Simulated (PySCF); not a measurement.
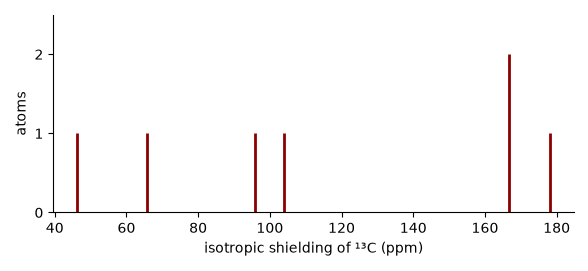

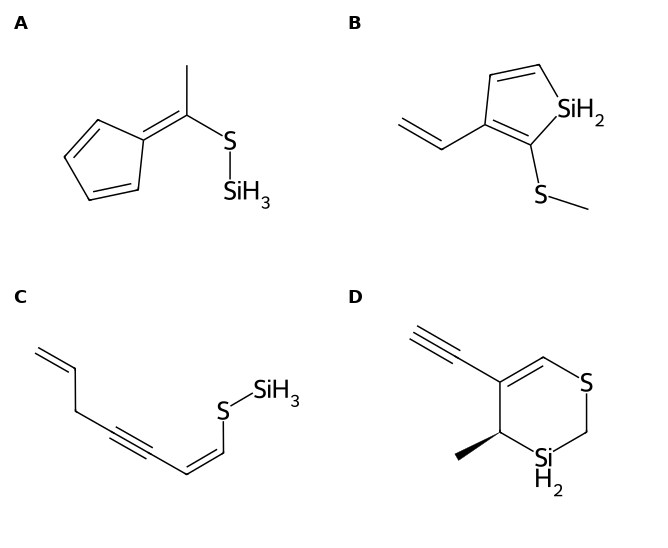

The sticks are computed shieldings of one of the molecules, for one fixed geometry (GFN2-xTB) with near-equal lines merged to their mean. Low shielding means a high chemical shift. Method: GIAO PBE0/pcSseg-1 NMR shielding, non-relativistic, gas phase (PySCF 2.14.0).

Match the spectrum to a structure.

D, `C#CC1=CSC[SiH2][C@H]1C`. Its 7 C atoms give lines at 46.2, 65.7, 95.8, 103.9, 166.8 (2 atoms), 178.2 ppm.

The geometry is semi-empirical. Around Si such bond lengths and angles can be off by a tenth of an ångström or more and by several degrees, and values that hang on the shape move with them.

Timing: 4 timed runs behind this (PBE0/pcSseg-1 NMR shielding; inputs of 19 atoms) took 80 s to 1.8 min of wall time each, on one thread of Arm Neoverse N1. The hosts were shared with other jobs.
